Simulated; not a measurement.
## Molecular dynamics of CH9FSi2 (part 1 of 5)

System: CH9FSi2.
Method: RKS BHLYP-D4/STO-3G.

It belongs to a series of runs on one base structure; here: dynamics from the highest image of the converged band. Figures and captions count atoms from 1; the log counts them from 0 in places.

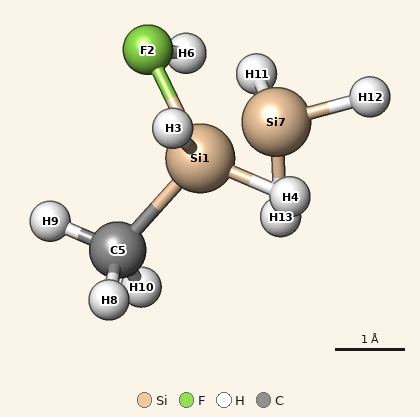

*The structure as given in the input (ball-and-stick view, seen at a tilt; atoms are numbered from 1 in the order of the input).*

### Input file
```yaml
crystal:
  periodic: [false, false, false]
  atoms:
    - { symbol: Si, position_ang: [-0.876159, -0.381037, 0.389813] }
    - { symbol: F, position_ang: [-0.296535, -1.726991, -0.729577] }
    - { symbol: H, position_ang: [-1.838927, -1.347611, 0.845314] }
    - { symbol: H, position_ang: [-1.677906, 0.815883, 0.343877] }
    - { symbol: C, position_ang: [0.432523, -0.255812, 1.71053] }
    - { symbol: H, position_ang: [0.16909, -1.017281, -1.355577] }
    - { symbol: Si, position_ang: [0.349078, 0.797709, -1.573206] }
    - { symbol: H, position_ang: [-0.031766, -0.147615, 2.688756] }
    - { symbol: H, position_ang: [1.049445, -1.151985, 1.738574] }
    - { symbol: H, position_ang: [1.089357, 0.596652, 1.55688] }
    - { symbol: H, position_ang: [1.388702, 0.539903, -2.538039] }
    - { symbol: H, position_ang: [-0.674971, 1.455586, -2.333189] }
    - { symbol: H, position_ang: [0.918073, 1.822598, -0.74426] }
basis:
  gaussian: { orbitals: STO-3G }
hamiltonian:
  xc: { name: BHLYP }
  dispersion: d4
md:
  timestep: 0.5
  n_steps: 200
  ensemble: nve
  temperature: 100.0
  initial_velocities: maxwell_boltzmann
  seed: 9002
```

Command:
```bash
dft run input.yaml --threads 1 --pin off --max-ram 2048MiB --backend cpu --events-out ev --progress --plain --runs-dir out
```

### Output
```
Engine: dft, aarch64-unknown-linux-gnu
Functional definition: BHLYP
  parameter a = 0.5
  exchange = (1 - a)*b88_x + a*exact_x
  correlation = lyp_c
507 factors; integrals over basis functions are off by at most 1.2e-5 eV
mean field evaluation 1: about -19415.5280 eV, gradient 1.8e1 eV
mean field evaluation 2: about -19416.5096 eV, gradient 9.0e0 eV
mean field evaluation 4: about -19416.7769 eV, gradient 3.6e-1 eV
mean field evaluation 8: about -19416.8105 eV, gradient 4.8e-3 eV
mean field -19416.81048432 eV, -713.5546241119 hartree, gradient 2.4e-5 eV, S^2 0.000000; 0 other end points of the search recorded, 0 dependent functions left out
the calculation of the forces begins
reference -19416.81061839 eV, -713.5546290389 hartree; 26, 26 occupied and 11, 11 virtual orbitals, 507 factors
md step     0: t =     0.00 fs  T =   100.0 K  F+E_penalty+E_count = -19417.14019023 eV  E_kin = 0.142186 eV  conserved = -19416.99800423 eV  (21 SCF iters)
these checks for a lower state are left out or cut short: starts, cluster_reference, orbital_swaps, neighbouring_geometries, increment
507 factors; integrals over basis functions are off by at most 1.2e-5 eV
mean field evaluation 16: about -19416.8056 eV, gradient 4.4e-4 eV
mean field -19416.80556828 eV, -713.5544434508 hartree, gradient 7.4e-6 eV, S^2 0.000000; 0 other end points of the search recorded, 0 dependent functions left out
the calculation of the forces begins
reference -19416.80570234 eV, -713.5544483773 hartree; 26, 26 occupied and 11, 11 virtual orbitals, 507 factors
md step     1: t =     0.50 fs  T =    96.6 K  F+E_penalty+E_count = -19417.13528500 eV  E_kin = 0.137371 eV  conserved = -19416.99791353 eV  (20 SCF iters)
[... from here on the SCF iterations and repeated set-up lines of each step are left out, up to the last step ...]
md step     2: t =     1.00 fs  T =    87.3 K  F+E_penalty+E_count = -19417.12183921 eV  E_kin = 0.124192 eV  conserved = -19416.99764677 eV  (20 SCF iters)
md step     3: t =     1.50 fs  T =    75.1 K  F+E_penalty+E_count = -19417.10404833 eV  E_kin = 0.106745 eV  conserved = -19416.99730317 eV  (20 SCF iters)
md step     4: t =     2.00 fs  T =    63.5 K  F+E_penalty+E_count = -19417.08728160 eV  E_kin = 0.090264 eV  conserved = -19416.99701758 eV  (20 SCF iters)
md step     5: t =     2.50 fs  T =    55.6 K  F+E_penalty+E_count = -19417.07598939 eV  E_kin = 0.079089 eV  conserved = -19416.99690027 eV  (20 SCF iters)
md step     6: t =     3.00 fs  T =    52.8 K  F+E_penalty+E_count = -19417.07201341 eV  E_kin = 0.075032 eV  conserved = -19416.99698139 eV  (21 SCF iters)
md step     7: t =     3.50 fs  T =    54.1 K  F+E_penalty+E_count = -19417.07411586 eV  E_kin = 0.076914 eV  conserved = -19416.99720154 eV  (21 SCF iters)
md step     8: t =     4.00 fs  T =    57.3 K  F+E_penalty+E_count = -19417.07888853 eV  E_kin = 0.081442 eV  conserved = -19416.99744694 eV  (21 SCF iters)
md step     9: t =     4.50 fs  T =    59.7 K  F+E_penalty+E_count = -19417.08249627 eV  E_kin = 0.084887 eV  conserved = -19416.99760948 eV  (21 SCF iters)
md step    10: t =     5.00 fs  T =    59.6 K  F+E_penalty+E_count = -19417.08235956 eV  E_kin = 0.084728 eV  conserved = -19416.99763154 eV  (21 SCF iters)
md step    11: t =     5.50 fs  T =    56.6 K  F+E_penalty+E_count = -19417.07806592 eV  E_kin = 0.080544 eV  conserved = -19416.99752158 eV  (21 SCF iters)
md step    12: t =     6.00 fs  T =    52.0 K  F+E_penalty+E_count = -19417.07126036 eV  E_kin = 0.073921 eV  conserved = -19416.99733983 eV  (21 SCF iters)
md step    13: t =     6.50 fs  T =    47.5 K  F+E_penalty+E_count = -19417.06472516 eV  E_kin = 0.067559 eV  conserved = -19416.99716655 eV  (21 SCF iters)
md step    14: t =     7.00 fs  T =    45.1 K  F+E_penalty+E_count = -19417.06113346 eV  E_kin = 0.064064 eV  conserved = -19416.99706910 eV  (21 SCF iters)
md step    15: t =     7.50 fs  T =    45.7 K  F+E_penalty+E_count = -19417.06199808 eV  E_kin = 0.064921 eV  conserved = -19416.99707683 eV  (21 SCF iters)
md step    16: t =     8.00 fs  T =    49.2 K  F+E_penalty+E_count = -19417.06719641 eV  E_kin = 0.070020 eV  conserved = -19416.99717625 eV  (21 SCF iters)
md step    17: t =     8.50 fs  T =    54.8 K  F+E_penalty+E_count = -19417.07518194 eV  E_kin = 0.077863 eV  conserved = -19416.99731847 eV  (21 SCF iters)
md step    18: t =     9.00 fs  T =    60.7 K  F+E_penalty+E_count = -19417.08374928 eV  E_kin = 0.086309 eV  conserved = -19416.99743998 eV  (22 SCF iters)
md step    19: t =     9.50 fs  T =    65.8 K  F+E_penalty+E_count = -19417.09102783 eV  E_kin = 0.093540 eV  conserved = -19416.99748754 eV  (21 SCF iters)
md step    20: t =    10.00 fs  T =    69.5 K  F+E_penalty+E_count = -19417.09630352 eV  E_kin = 0.098861 eV  conserved = -19416.99744215 eV  (23 SCF iters)
md step    21: t =    10.50 fs  T =    72.4 K  F+E_penalty+E_count = -19417.10029877 eV  E_kin = 0.102967 eV  conserved = -19416.99733201 eV  (21 SCF iters)
md step    22: t =    11.00 fs  T =    75.6 K  F+E_penalty+E_count = -19417.10472220 eV  E_kin = 0.107498 eV  conserved = -19416.99722372 eV  (21 SCF iters)
md step    23: t =    11.50 fs  T =    80.2 K  F+E_penalty+E_count = -19417.11124096 eV  E_kin = 0.114053 eV  conserved = -19416.99718790 eV  (21 SCF iters)
md step    24: t =    12.00 fs  T =    86.6 K  F+E_penalty+E_count = -19417.12040817 eV  E_kin = 0.123154 eV  conserved = -19416.99725438 eV  (21 SCF iters)
md step    25: t =    12.50 fs  T =    94.1 K  F+E_penalty+E_count = -19417.13122137 eV  E_kin = 0.133834 eV  conserved = -19416.99738725 eV  (20 SCF iters)
md step    26: t =    13.00 fs  T =   101.4 K  F+E_penalty+E_count = -19417.14168008 eV  E_kin = 0.144180 eV  conserved = -19416.99749972 eV  (20 SCF iters)
md step    27: t =    13.50 fs  T =   107.3 K  F+E_penalty+E_count = -19417.15009477 eV  E_kin = 0.152589 eV  conserved = -19416.99750610 eV  (21 SCF iters)
md step    28: t =    14.00 fs  T =   111.8 K  F+E_penalty+E_count = -19417.15638948 eV  E_kin = 0.159017 eV  conserved = -19416.99737287 eV  (21 SCF iters)
md step    29: t =    14.50 fs  T =   116.4 K  F+E_penalty+E_count = -19417.16263349 eV  E_kin = 0.165499 eV  conserved = -19416.99713484 eV  (21 SCF iters)
md step    30: t =    15.00 fs  T =   123.5 K  F+E_penalty+E_count = -19417.17251237 eV  E_kin = 0.175634 eV  conserved = -19416.99687867 eV  (21 SCF iters)
md step    31: t =    15.50 fs  T =   136.0 K  F+E_penalty+E_count = -19417.19001598 eV  E_kin = 0.193320 eV  conserved = -19416.99669580 eV  (26 SCF iters)
md step    32: t =    16.00 fs  T =   155.7 K  F+E_penalty+E_count = -19417.21801650 eV  E_kin = 0.221373 eV  conserved = -19416.99664354 eV  (26 SCF iters)
md step    33: t =    16.50 fs  T =   183.3 K  F+E_penalty+E_count = -19417.25737408 eV  E_kin = 0.260651 eV  conserved = -19416.99672358 eV  (26 SCF iters)
md step    34: t =    17.00 fs  T =   218.0 K  F+E_penalty+E_count = -19417.30690214 eV  E_kin = 0.310013 eV  conserved = -19416.99688944 eV  (26 SCF iters)
md step    35: t =    17.50 fs  T =   258.1 K  F+E_penalty+E_count = -19417.36409693 eV  E_kin = 0.367025 eV  conserved = -19416.99707224 eV  (26 SCF iters)
md step    36: t =    18.00 fs  T =   301.7 K  F+E_penalty+E_count = -19417.42623973 eV  E_kin = 0.429028 eV  conserved = -19416.99721196 eV  (26 SCF iters)
md step    37: t =    18.50 fs  T =   347.5 K  F+E_penalty+E_count = -19417.49138920 eV  E_kin = 0.494106 eV  conserved = -19416.99728274 eV  (26 SCF iters)
md step    38: t =    19.00 fs  T =   394.9 K  F+E_penalty+E_count = -19417.55886009 eV  E_kin = 0.561553 eV  conserved = -19416.99730750 eV  (26 SCF iters, 3 dispersion substeps)
md step    39: t =    19.50 fs  T =   444.2 K  F+E_penalty+E_count = -19417.62894283 eV  E_kin = 0.631585 eV  conserved = -19416.99735811 eV  (26 SCF iters, 3 dispersion substeps)
md step    40: t =    20.00 fs  T =   495.3 K  F+E_penalty+E_count = -19417.70185290 eV  E_kin = 0.704318 eV  conserved = -19416.99753517 eV  (23 SCF iters, 3 dispersion substeps)
md step    41: t =    20.50 fs  T =   547.4 K  F+E_penalty+E_count = -19417.77625639 eV  E_kin = 0.778344 eV  conserved = -19416.99791198 eV  (26 SCF iters, 3 dispersion substeps)
md step    42: t =    21.00 fs  T =   597.6 K  F+E_penalty+E_count = -19417.84820421 eV  E_kin = 0.849746 eV  conserved = -19416.99845806 eV  (26 SCF iters, 3 dispersion substeps)
md step    43: t =    21.50 fs  T =   641.8 K  F+E_penalty+E_count = -19417.91159946 eV  E_kin = 0.912613 eV  conserved = -19416.99898669 eV  (26 SCF iters, 3 dispersion substeps)
md step    44: t =    22.00 fs  T =   676.4 K  F+E_penalty+E_count = -19417.96095348 eV  E_kin = 0.961770 eV  conserved = -19416.99918326 eV  (26 SCF iters, 3 dispersion substeps)
md step    45: t =    22.50 fs  T =   701.3 K  F+E_penalty+E_count = -19417.99586595 eV  E_kin = 0.997085 eV  conserved = -19416.99878115 eV  (26 SCF iters, 3 dispersion substeps)
md step    46: t =    23.00 fs  T =   722.2 K  F+E_penalty+E_count = -19418.02462593 eV  E_kin = 1.026813 eV  conserved = -19416.99781328 eV  (26 SCF iters, 3 dispersion substeps)
md step    47: t =    23.50 fs  T =   750.1 K  F+E_penalty+E_count = -19418.06331405 eV  E_kin = 1.066576 eV  conserved = -19416.99673803 eV  (26 SCF iters, 3 dispersion substeps)
md step    48: t =    24.00 fs  T =   796.5 K  F+E_penalty+E_count = -19418.12879260 eV  E_kin = 1.132567 eV  conserved = -19416.99622607 eV  (26 SCF iters, 3 dispersion substeps)
md step    49: t =    24.50 fs  T =   866.6 K  F+E_penalty+E_count = -19418.22888009 eV  E_kin = 1.232207 eV  conserved = -19416.99667274 eV  (25 SCF iters, 3 dispersion substeps)
md step    50: t =    25.00 fs  T =   955.6 K  F+E_penalty+E_count = -19418.35664523 eV  E_kin = 1.358763 eV  conserved = -19416.99788244 eV  (25 SCF iters, 3 dispersion substeps)
md step    51: t =    25.50 fs  T =  1050.8 K  F+E_penalty+E_count = -19418.49327140 eV  E_kin = 1.494026 eV  conserved = -19416.99924586 eV  (26 SCF iters, 3 dispersion substeps)
md step    52: t =    26.00 fs  T =  1137.1 K  F+E_penalty+E_count = -19418.61706582 eV  E_kin = 1.616867 eV  conserved = -19417.00019900 eV  (26 SCF iters, 3 dispersion substeps)
md step    53: t =    26.50 fs  T =  1203.8 K  F+E_penalty+E_count = -19418.71210321 eV  E_kin = 1.711586 eV  conserved = -19417.00051746 eV  (26 SCF iters, 3 dispersion substeps)
md step    54: t =    27.00 fs  T =  1246.1 K  F+E_penalty+E_count = -19418.77206292 eV  E_kin = 1.771773 eV  conserved = -19417.00029040 eV  (26 SCF iters, 3 dispersion substeps)
md step    55: t =    27.50 fs  T =  1265.7 K  F+E_penalty+E_count = -19418.79932893 eV  E_kin = 1.799593 eV  conserved = -19416.99973634 eV  (26 SCF iters, 3 dispersion substeps)
md step    56: t =    28.00 fs  T =  1267.9 K  F+E_penalty+E_count = -19418.80187875 eV  E_kin = 1.802823 eV  conserved = -19416.99905529 eV  (26 SCF iters, 3 dispersion substeps)
md step    57: t =    28.50 fs  T =  1260.2 K  F+E_penalty+E_count = -19418.79018347 eV  E_kin = 1.791803 eV  conserved = -19416.99838077 eV  (26 SCF iters, 3 dispersion substeps)
md step    58: t =    29.00 fs  T =  1249.9 K  F+E_penalty+E_count = -19418.77496226 eV  E_kin = 1.777162 eV  conserved = -19416.99780063 eV  (21 SCF iters, 3 dispersion substeps)
md step    59: t =    29.50 fs  T =  1243.6 K  F+E_penalty+E_count = -19418.76561494 eV  E_kin = 1.768228 eV  conserved = -19416.99738652 eV  (25 SCF iters, 3 dispersion substeps)
md step    60: t =    30.00 fs  T =  1246.1 K  F+E_penalty+E_count = -19418.76893559 eV  E_kin = 1.771730 eV  conserved = -19416.99720529 eV  (25 SCF iters, 3 dispersion substeps)
md step    61: t =    30.50 fs  T =  1259.4 K  F+E_penalty+E_count = -19418.78799523 eV  E_kin = 1.790696 eV  conserved = -19416.99729901 eV  (24 SCF iters, 3 dispersion substeps)
md step    62: t =    31.00 fs  T =  1282.7 K  F+E_penalty+E_count = -19418.82148433 eV  E_kin = 1.823828 eV  conserved = -19416.99765678 eV  (24 SCF iters, 3 dispersion substeps)
md step    63: t =    31.50 fs  T =  1312.2 K  F+E_penalty+E_count = -19418.86392093 eV  E_kin = 1.865717 eV  conserved = -19416.99820436 eV  (24 SCF iters, 3 dispersion substeps)
md step    64: t =    32.00 fs  T =  1342.0 K  F+E_penalty+E_count = -19418.90689758 eV  E_kin = 1.908089 eV  conserved = -19416.99880874 eV  (24 SCF iters, 3 dispersion substeps)
md step    65: t =    32.50 fs  T =  1365.8 K  F+E_penalty+E_count = -19418.94122637 eV  E_kin = 1.941908 eV  conserved = -19416.99931814 eV  (24 SCF iters, 3 dispersion substeps)
md step    66: t =    33.00 fs  T =  1378.5 K  F+E_penalty+E_count = -19418.95950887 eV  E_kin = 1.959968 eV  conserved = -19416.99954120 eV  (23 SCF iters, 3 dispersion substeps)
md step    67: t =    33.50 fs  T =  1378.2 K  F+E_penalty+E_count = -19418.95890083 eV  E_kin = 1.959567 eV  conserved = -19416.99933431 eV  (24 SCF iters, 3 dispersion substeps)
md step    68: t =    34.00 fs  T =  1367.7 K  F+E_penalty+E_count = -19418.94329677 eV  E_kin = 1.944652 eV  conserved = -19416.99864457 eV  (24 SCF iters, 3 dispersion substeps)
md step    69: t =    34.50 fs  T =  1354.8 K  F+E_penalty+E_count = -19418.92390407 eV  E_kin = 1.926287 eV  conserved = -19416.99761727 eV  (23 SCF iters, 3 dispersion substeps)
md step    70: t =    35.00 fs  T =  1350.4 K  F+E_penalty+E_count = -19418.91671539 eV  E_kin = 1.920065 eV  conserved = -19416.99665045 eV  (24 SCF iters, 3 dispersion substeps)
md step    71: t =    35.50 fs  T =  1364.5 K  F+E_penalty+E_count = -19418.93639338 eV  E_kin = 1.940156 eV  conserved = -19416.99623728 eV  (24 SCF iters, 3 dispersion substeps)
md step    72: t =    36.00 fs  T =  1401.3 K  F+E_penalty+E_count = -19418.98902111 eV  E_kin = 1.992391 eV  conserved = -19416.99662979 eV  (23 SCF iters, 3 dispersion substeps)
md step    73: t =    36.50 fs  T =  1456.5 K  F+E_penalty+E_count = -19419.06849341 eV  E_kin = 2.070870 eV  conserved = -19416.99762336 eV  (24 SCF iters, 3 dispersion substeps)
md step    74: t =    37.00 fs  T =  1519.7 K  F+E_penalty+E_count = -19419.15954190 eV  E_kin = 2.160847 eV  conserved = -19416.99869482 eV  (23 SCF iters, 3 dispersion substeps)
md step    75: t =    37.50 fs  T =  1579.7 K  F+E_penalty+E_count = -19419.24541929 eV  E_kin = 2.246048 eV  conserved = -19416.99937110 eV  (24 SCF iters, 3 dispersion substeps)
md step    76: t =    38.00 fs  T =  1628.5 K  F+E_penalty+E_count = -19419.31500411 eV  E_kin = 2.315514 eV  conserved = -19416.99948989 eV  (21 SCF iters, 3 dispersion substeps)
md step    77: t =    38.50 fs  T =  1664.2 K  F+E_penalty+E_count = -19419.36547602 eV  E_kin = 2.366286 eV  conserved = -19416.99918976 eV  (23 SCF iters, 3 dispersion substeps)
md step    78: t =    39.00 fs  T =  1689.2 K  F+E_penalty+E_count = -19419.40051283 eV  E_kin = 2.401782 eV  conserved = -19416.99873106 eV  (25 SCF iters, 3 dispersion substeps)
md step    79: t =    39.50 fs  T =  1707.7 K  F+E_penalty+E_count = -19419.42649364 eV  E_kin = 2.428164 eV  conserved = -19416.99832988 eV  (25 SCF iters, 3 dispersion substeps)
md step    80: t =    40.00 fs  T =  1723.9 K  F+E_penalty+E_count = -19419.44922782 eV  E_kin = 2.451164 eV  conserved = -19416.99806407 eV  (24 SCF iters, 3 dispersion substeps)
md step    81: t =    40.50 fs  T =  1740.4 K  F+E_penalty+E_count = -19419.47254140 eV  E_kin = 2.474612 eV  conserved = -19416.99792956 eV  (25 SCF iters, 3 dispersion substeps)
md step    82: t =    41.00 fs  T =  1758.7 K  F+E_penalty+E_count = -19419.49844878 eV  E_kin = 2.500606 eV  conserved = -19416.99784314 eV  (25 SCF iters, 3 dispersion substeps)
md step    83: t =    41.50 fs  T =  1779.7 K  F+E_penalty+E_count = -19419.52821142 eV  E_kin = 2.530461 eV  conserved = -19416.99775039 eV  (24 SCF iters, 3 dispersion substeps)
md step    84: t =    42.00 fs  T =  1804.3 K  F+E_penalty+E_count = -19419.56309965 eV  E_kin = 2.565439 eV  conserved = -19416.99766024 eV  (24 SCF iters, 3 dispersion substeps)
md step    85: t =    42.50 fs  T =  1833.2 K  F+E_penalty+E_count = -19419.60425528 eV  E_kin = 2.606612 eV  conserved = -19416.99764307 eV  (24 SCF iters, 3 dispersion substeps)
md step    86: t =    43.00 fs  T =  1866.5 K  F+E_penalty+E_count = -19419.65164910 eV  E_kin = 2.653858 eV  conserved = -19416.99779084 eV  (25 SCF iters, 3 dispersion substeps)
md step    87: t =    43.50 fs  T =  1902.2 K  F+E_penalty+E_count = -19419.70274802 eV  E_kin = 2.704593 eV  conserved = -19416.99815498 eV  (25 SCF iters, 3 dispersion substeps)
md step    88: t =    44.00 fs  T =  1936.3 K  F+E_penalty+E_count = -19419.75181141 eV  E_kin = 2.753111 eV  conserved = -19416.99870086 eV  (25 SCF iters, 3 dispersion substeps)
md step    89: t =    44.50 fs  T =  1963.1 K  F+E_penalty+E_count = -19419.79051513 eV  E_kin = 2.791222 eV  conserved = -19416.99929339 eV  (24 SCF iters, 3 dispersion substeps)
md step    90: t =    45.00 fs  T =  1976.6 K  F+E_penalty+E_count = -19419.81009766 eV  E_kin = 2.810379 eV  conserved = -19416.99971913 eV  (25 SCF iters, 3 dispersion substeps)
md step    91: t =    45.50 fs  T =  1972.7 K  F+E_penalty+E_count = -19419.80465234 eV  E_kin = 2.804901 eV  conserved = -19416.99975128 eV  (25 SCF iters, 3 dispersion substeps)
md step    92: t =    46.00 fs  T =  1951.8 K  F+E_penalty+E_count = -19419.77450278 eV  E_kin = 2.775244 eV  conserved = -19416.99925891 eV  (25 SCF iters, 3 dispersion substeps)
md step    93: t =    46.50 fs  T =  1919.7 K  F+E_penalty+E_count = -19419.72794926 eV  E_kin = 2.729610 eV  conserved = -19416.99833912 eV  (25 SCF iters, 3 dispersion substeps)
md step    94: t =    47.00 fs  T =  1886.4 K  F+E_penalty+E_count = -19419.67953992 eV  E_kin = 2.682181 eV  conserved = -19416.99735871 eV  (20 SCF iters, 3 dispersion substeps)
md step    95: t =    47.50 fs  T =  1862.1 K  F+E_penalty+E_count = -19419.64442518 eV  E_kin = 2.647629 eV  conserved = -19416.99679661 eV  (25 SCF iters, 3 dispersion substeps)
md step    96: t =    48.00 fs  T =  1852.7 K  F+E_penalty+E_count = -19419.63122072 eV  E_kin = 2.634284 eV  conserved = -19416.99693710 eV  (25 SCF iters, 3 dispersion substeps)
md step    97: t =    48.50 fs  T =  1856.8 K  F+E_penalty+E_count = -19419.63782726 eV  E_kin = 2.640168 eV  conserved = -19416.99765945 eV  (25 SCF iters, 3 dispersion substeps)
md step    98: t =    49.00 fs  T =  1867.0 K  F+E_penalty+E_count = -19419.65316329 eV  E_kin = 2.654624 eV  conserved = -19416.99853959 eV  (25 SCF iters, 3 dispersion substeps)
md step    99: t =    49.50 fs  T =  1873.8 K  F+E_penalty+E_count = -19419.66339832 eV  E_kin = 2.664242 eV  conserved = -19416.99915636 eV  (25 SCF iters, 3 dispersion substeps)
md step   100: t =    50.00 fs  T =  1870.1 K  F+E_penalty+E_count = -19419.65833807 eV  E_kin = 2.659021 eV  conserved = -19416.99931735 eV  (25 SCF iters, 3 dispersion substeps)
md step   101: t =    50.50 fs  T =  1853.6 K  F+E_penalty+E_count = -19419.63459343 eV  E_kin = 2.635523 eV  conserved = -19416.99907083 eV  (25 SCF iters, 3 dispersion substeps)
md step   102: t =    51.00 fs  T =  1826.2 K  F+E_penalty+E_count = -19419.59515113 eV  E_kin = 2.596563 eV  conserved = -19416.99858843 eV  (25 SCF iters, 3 dispersion substeps)
md step   103: t =    51.50 fs  T =  1792.6 K  F+E_penalty+E_count = -19419.54692274 eV  E_kin = 2.548870 eV  conserved = -19416.99805264 eV  (24 SCF iters, 3 dispersion substeps)
md step   104: t =    52.00 fs  T =  1758.5 K  F+E_penalty+E_count = -19419.49795080 eV  E_kin = 2.500352 eV  conserved = -19416.99759833 eV  (25 SCF iters, 3 dispersion substeps)
md step   105: t =    52.50 fs  T =  1728.7 K  F+E_penalty+E_count = -19419.45523788 eV  E_kin = 2.457943 eV  conserved = -19416.99729525 eV  (25 SCF iters, 3 dispersion substeps)
md step   106: t =    53.00 fs  T =  1706.5 K  F+E_penalty+E_count = -19419.42356421 eV  E_kin = 2.426416 eV  conserved = -19416.99714804 eV  (25 SCF iters, 3 dispersion substeps)
```

Cost: the BHLYP-D4/STO-3G dynamics run behind this (13 atoms in its input) took 12 min (wall time) on one thread of Arm Neoverse N1, with a peak memory of 0.11 GiB. The host was shared, so the time is rough. The program was a development build.
